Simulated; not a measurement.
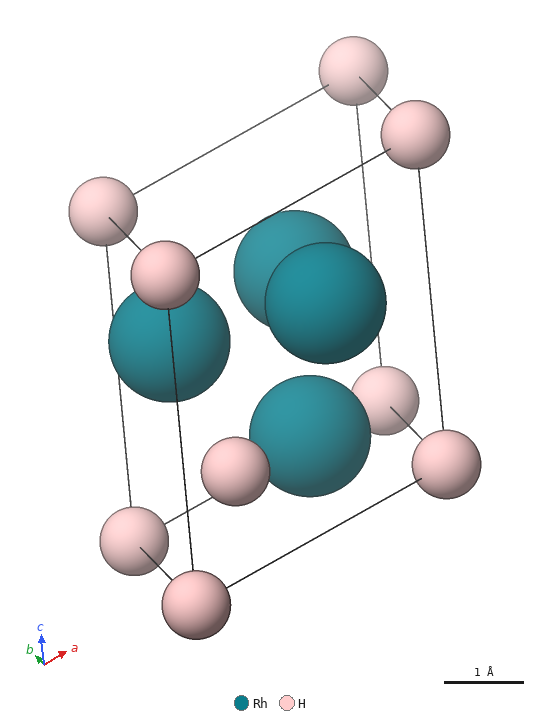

View slightly off an axis, drawn as a spheres-only model. The edges of the simulation cell are marked.

```yaml
crystal:
  lattice:
    - [0.00000, 3.13688, 3.13688]
    - [3.13688, 0.00000, 3.13688]
    - [3.13688, 3.13688, 0.00000]
  atoms:
    - { symbol: Rh, position: [0.62500, 0.62500, 0.62500] }
    - { symbol: Rh, position: [0.12500, 0.62500, 0.62500] }
    - { symbol: Rh, position: [0.62500, 0.62500, 0.12500] }
    - { symbol: Rh, position: [0.62500, 0.12500, 0.62500] }
    - { symbol: H, position: [0.00000, 0.00000, 0.00000] }
    - { symbol: H, position: [0.25000, 0.25000, 0.25000] }
```

Method used: unnamed code, DFT, PAW plane waves, PBE. It ran with a kinetic-energy cutoff of 420 eV, a 9×9×9 k-point mesh, Fermi-Dirac smearing of 0.1 eV, no spin polarisation. The pressure of the cell is 121 GPa.

Predict the Bader charges.

Answer. H +0.02 e; Rh -0.01 e. Little charge moves, as in a metallic or covalent solid.

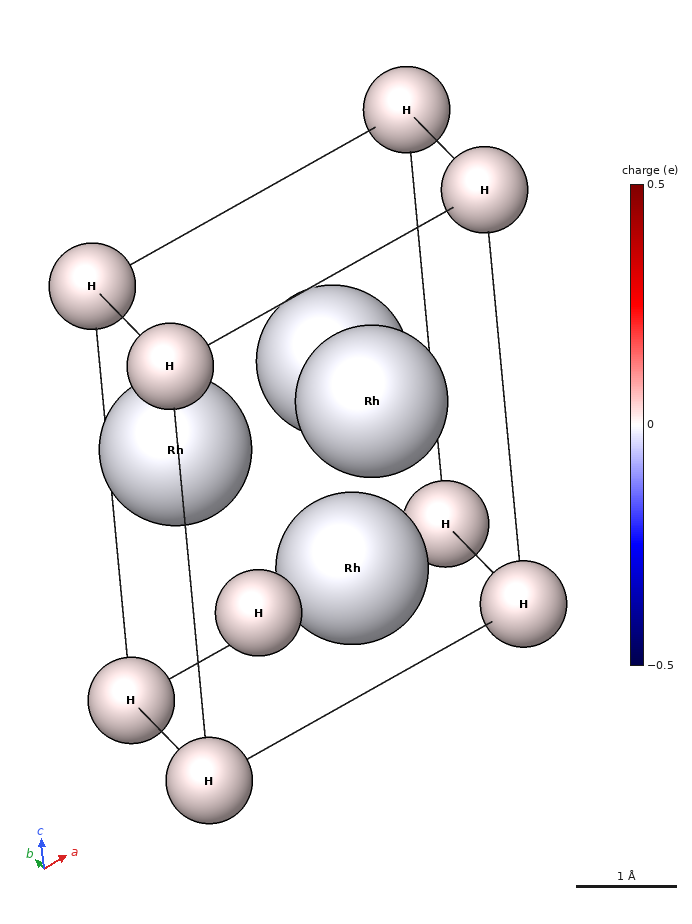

The atoms coloured by those charges.

About the cell: it is a generated cell, made by putting these elements into a known structure type (the compound may or may not exist in this form), and it is unrelaxed. An electronic-structure calculation with the program was run on it.

At this level of theory the cell isn't at rest (compressed, at 121 GPa), so its distances can differ from those at equilibrium, the more so the softer the solid.

Cost: the run behind this (6 atoms in its input) took 31 s (wall time) on one thread (processor not recorded). The program was a development build.
